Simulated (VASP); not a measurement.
# Ti under a change of volume

How do stress and energy of Ti follow a change of volume?

Method: PBEsol; plane waves and PAW (Ti_sv), in the first sound run; inputs show where later runs differ, in VASP 6.6.1.

**1. The starting structure**

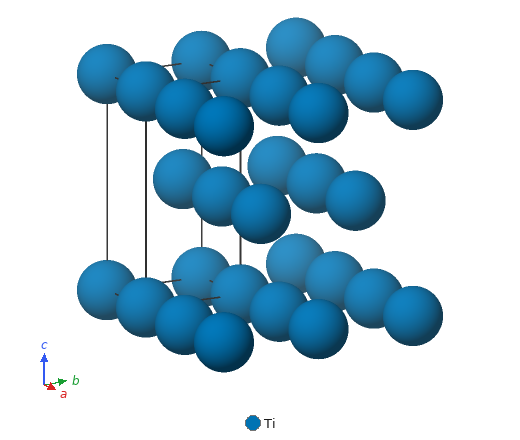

The starting structure, seen slightly off an axis (titanium blue). 3×2×1 cells are drawn. Some periodic images of atoms are drawn too.

As a file:

```
Ti
1.0
     2.95000    0.00000    0.00000
    -1.47500    2.55477    0.00000
     0.00000    0.00000    4.68460
Ti
2
Direct
  0.00000 0.00000 0.00000
  0.33333 0.66667 0.50000
```

**2. Relax the crystal, PBEsol**

The series starts from the cell that this level prefers, so that zero strain is near zero stress.

This step took 2 runs in a row; the last is shown.

Level: PBEsol; plane waves and PAW (Ti_sv).

The input, INCAR:

```
SYSTEM = Ti
PREC = Accurate
ENCUT = 450
EDIFF = 1E-07
NELM = 120
ISMEAR = 1
SIGMA = 0.15
LREAL = .FALSE.
ALGO = Normal
GGA = PS
NBANDS = 18
LASPH = .TRUE.
LORBIT = 11
LWAVE = .FALSE.
LCHARG = .FALSE.
KPAR = 8
IBRION = 2
NSW = 40
ISIF = 3
EDIFFG = -0.005
POTIM = 0.4
```

The input, POSCAR:

```
Ti
1.0
    2.8961641157      0.0000000000      0.0000000000
   -1.4480820578      2.5081516977      0.0000000000
    0.0000000000      0.0000000000      4.5826995009
Ti
2
Direct
    0.0000000000      0.0000000000      0.0000000000
    0.3333333333      0.6666666667      0.5000000000
```

The input, KPOINTS:

```
Automatic mesh
0
Gamma
23 23 13
0 0 0
```

PAW data sets: Ti_sv (PBE family, release 64).

On the command line:

```bash
mpirun -np 8 vasp_std
```

What it wrote:

```text
[banner, memory and clock lines left out]
running    8 mpi-ranks, on    1 nodes
[...]
|                                                                             |
|           W    W    AA    RRRRR   N    N  II  N    N   GGGG   !!!           |
|           W    W   A  A   R    R  NN   N  II  NN   N  G    G  !!!           |
|           W    W  A    A  R    R  N N  N  II  N N  N  G       !!!           |
|           W WW W  AAAAAA  RRRRR   N  N N  II  N  N N  G  GGG   !            |
|           WW  WW  A    A  R   R   N   NN  II  N   NN  G    G                |
|           W    W  A    A  R    R  N    N  II  N    N   GGGG   !!!           |
|                                                                             |
|     For optimal performance we recommend to set                             |
|       NCORE = 2 up to number-of-cores-per-socket                            |
|     NCORE specifies how many cores store one orbital (NPAR=cpu/NCORE).      |
|     This setting can greatly improve the performance of VASP for DFT.       |
[...]
DAV:   7    -0.166737968047E+02   -0.82465E-06   -0.10029E-06 17744   0.668E-03    0.682E-04
DAV:   8    -0.166737968667E+02   -0.61937E-07   -0.13562E-07  9824   0.211E-03
   2 F= -.16673797E+02 E0= -.16674707E+02  d E =-.834766E-05
 trial-energy change:   -0.000008  1 .order   -0.000008   -0.000031    0.000015
 step:   0.6812(harm=  0.6812)  dis= 0.00000  next Energy=   -16.673799 (dE=-0.107E-04)
[...]
N       E                     dE             d eps       ncg     rms          rms(c)
DAV:   1    -0.166738613975E+02   -0.64593E-04   -0.15220E-03 18902   0.485E-01    0.681E-02
DAV:   2    -0.166737978699E+02    0.63528E-04   -0.30108E-04 20146   0.183E-01    0.194E-02
DAV:   3    -0.166737964037E+02    0.14662E-05   -0.40870E-05 19822   0.390E-02    0.634E-03
DAV:   4    -0.166737985692E+02   -0.21655E-05   -0.78645E-06 18456   0.180E-02    0.245E-03
DAV:   5    -0.166737993921E+02   -0.82290E-06   -0.22319E-06 17790   0.928E-03    0.353E-03
DAV:   6    -0.166737992590E+02    0.13315E-06   -0.85772E-07 17134   0.642E-03    0.988E-04
DAV:   7    -0.166737991715E+02    0.87533E-07   -0.86162E-08  8932   0.216E-03
   3 F= -.16673799E+02 E0= -.16674710E+02  d E =-.106524E-04
[...]
reached required accuracy - stopping structural energy minimisation
```

Wall time 28 s (8 MPI ranks of Intel Xeon 6975P-C (Granite Rapids), shared host); peak memory 2.1 GiB.

Lines that name or quote the potential files are left out of all logs, and their timing lines are given in words.

OUTCAR, selected parts (step 2):

```text
  Total        0.0011627      0.0011627      0.0001766      0.0000000     -0.0000000      0.0000000
  in kB        0.0560127      0.0560127      0.0085065      0.0000000     -0.0000000      0.0000000
  external PRESSURE =       0.0401773 kB  Pullay stress =       0.0000000 kB

 POSITION                                       TOTAL-FORCE (eV/Angst)
 -----------------------------------------------------------------------------------
     -0.00000     -0.00000      4.58119        -0.000000      0.000000     -0.000000
     -0.00000      1.67161      2.29060         0.000000     -0.000000      0.000000
 -----------------------------------------------------------------------------------
    total drift:                               -0.000000      0.000000     -0.000000

  FREE ENERGIE OF THE ION-ELECTRON SYSTEM (eV)
  ---------------------------------------------------
  free  energy   TOTEN  =       -16.6737991715 eV

  energy  without entropy=      -16.6765325927  energy(sigma->0) =      -16.67471031

 reached required accuracy - stopping structural energy minimisation

[... 3 further parts left out ...]
[key lines of the parts left out:]
E-fermi :   8.6921
```

Numbers from this step:

```
energy(sigma→0) of the program : -16.6747 eV
stress, compression positive   : xx, yy, zz 0.01, 0.01, 0.00 GPa
volume                         : 33.258 Å³
ionic steps                    : 3
```

**3. Relax at fixed volume, PBEsol**

One member in full: the volume is scaled by 0.99, and shape and atoms relax at that volume.

Level: PBEsol; plane waves and PAW (Ti_sv).

INCAR: that of step 2 with these lines changed.

```diff
@@ -15,7 +15,7 @@
 LCHARG = .FALSE.
-KPAR = 8
+KPAR = 2
 IBRION = 2
 NSW = 40
-ISIF = 3
-EDIFFG = -0.005
+ISIF = 4
+EDIFFG = -0.004
 POTIM = 0.4
```

The input, POSCAR:

```
Ti
1.0
    2.8856286272      0.0000000000      0.0000000000
   -1.4428143135      2.4990276971      0.0000000000
    0.0000000000      0.0000000000      4.5658701115
Ti
2
Direct
    0.0000000000      0.0000000000      0.0000000000
    0.3333333333      0.6666666667      0.5000000000
```

KPOINTS is that of step 2.

On the command line:

```bash
mpirun -np 2 vasp_std
```

What it wrote:

```text
[banner, memory and clock lines left out]
running    2 mpi-ranks, on    1 nodes
[...]
[... a notice as in an earlier step ...]

 LDA part: xc-table for (Slater+PW92), standard interpolation
 POSCAR, INCAR and KPOINTS ok, starting setup
[...]
entering main loop
       N       E                     dE             d eps       ncg     rms          rms(c)
DAV:   1     0.239083579788E+03    0.23908E+03   -0.11829E+04 14120   0.152E+03
DAV:   2     0.513900497770E+01   -0.23394E+03   -0.23088E+03 14348   0.432E+02
DAV:   3    -0.181267065461E+02   -0.23266E+02   -0.22984E+02 26290   0.120E+02
DAV:   4    -0.188281965891E+02   -0.70149E+00   -0.70045E+00 16524   0.203E+01
[...]
DAV:  14    -0.166715322867E+02   -0.50095E-06   -0.14028E-07 11824   0.232E-03    0.505E-04
DAV:  15    -0.166715323974E+02   -0.11067E-06   -0.24682E-08  8068   0.140E-03    0.909E-05
DAV:  16    -0.166715323928E+02    0.46143E-08   -0.88580E-09  7848   0.910E-04
   1 F= -.16671532E+02 E0= -.16672418E+02  d E =-.166715E+02
[...]
reached required accuracy - stopping structural energy minimisation
```

Wall time 43 s (2 MPI ranks); peak memory 0.49 GiB; 68 s of CPU time.

From OUTCAR (step 3):

```text
  Total        0.2480849      0.2480849      0.2562147      0.0000000     -0.0000000     -0.0000000
  in kB       12.0719080     12.0719080     12.4675051      0.0000000     -0.0000000     -0.0000000
  external PRESSURE =      12.2037737 kB  Pullay stress =       0.0000000 kB

 POSITION                                       TOTAL-FORCE (eV/Angst)
 -----------------------------------------------------------------------------------
      0.00000      0.00000      0.00000        -0.000000      0.000000      0.000000
     -0.00000      1.66602      2.28294         0.000000     -0.000000      0.000000
 -----------------------------------------------------------------------------------
    total drift:                               -0.000000      0.000000     -0.000000

  FREE ENERGIE OF THE ION-ELECTRON SYSTEM (eV)
  ---------------------------------------------------
  free  energy   TOTEN  =       -16.6715323928 eV

  energy  without entropy=      -16.6741900677  energy(sigma->0) =      -16.67241828

[... 2 parts as in an earlier step ...]

[... 2 further parts left out ...]
[key lines of the parts left out:]
E-fermi :   8.8024
```

This run gave:

```
energy(sigma→0) of the program : -16.6724 eV
stress, compression positive   : xx, yy, zz 1.21, 1.21, 1.25 GPa
ionic steps                    : 1
```

**4. The table**

The other members went through these steps as far as the tables show, with the same cutoff and, step by step, the same mesh; 9 runs are not shown. The session took 0.49 core hours (wall time by ranks) on a shared machine.

| volume over the relaxed volume | volume (Å³/atom) | pressure (GPa) | energy above the unstrained row (meV/atom) |
| --- | --- | --- | --- |
| 0.940 | 15.631 | 8.216 | 27.336 |
| 0.960 | 15.964 | 5.229 | 12.439 |
| 0.980 | 16.297 | 2.496 | 3.500 |
| 0.990 | 16.463 | 1.220 | 1.101 |
| 1 | 16.629 | -0.002 | 0.000 |
| 1.010 | 16.795 | ? | ? |
| 1.020 | 16.962 | -2.287 | 1.476 |
| 1.040 | 17.294 | -4.370 | 7.487 |
| 1.060 | 17.627 | -6.273 | 17.669 |

**5. Stress from the known rows**

A least-squares cubic through the 8 rows shown, with u the logarithm of the volume ratio: pressure = − 115.0 u³ + 209.5 u² − 119.4 u − 0.002540 (GPa), r.m.s. residual 7.1e-4 GPa.

For the withheld row, u = 0.009950, the fit gives -1.170 GPa.

**6. Checking the prediction**

The calculation gives -1.171 GPa, so the prediction is 0.001 GPa too high.

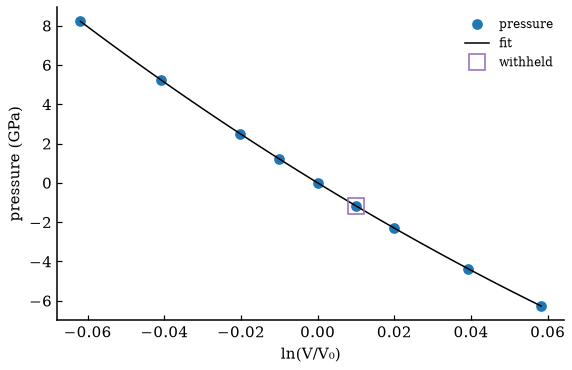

The rows, the fit and the withheld row.

A cubic of the pressure in ln(V/V₀) through all rows has the slope −B at V₀: B = 119 GPa, and its curvature gives B′ = 3.5.

**7. What came out**

- error of the predicted pressure: 0.001 GPa
- bulk modulus: 119 GPa

**Reading.** The slope of the energy gives 0.45 GPa at the relaxed volume where the pressure column has 0.00 GPa, a mark of the finite basis or of the smearing. These are static values: temperature and zero-point motion are left out. In a metal the slopes also depend on mesh and smearing, which were held through the series.

[Lines on the potential files, build, host, timing and source positions are cut from VASP's logs without a mark.]

[Logs are printed without paths, hosts, clocks, repeated set-up lines and the standing remarks that a program may print on its own settings, such as how far it seeks lower states.]

[Hosts, paths, dates, database ids (printed as entryN), source tags and the programs' standing remarks are cut or masked in the printed files.]

[In band tables of VASP the shares of atoms and orbitals are scaled to a sum of 1 inside the atoms' spheres.]
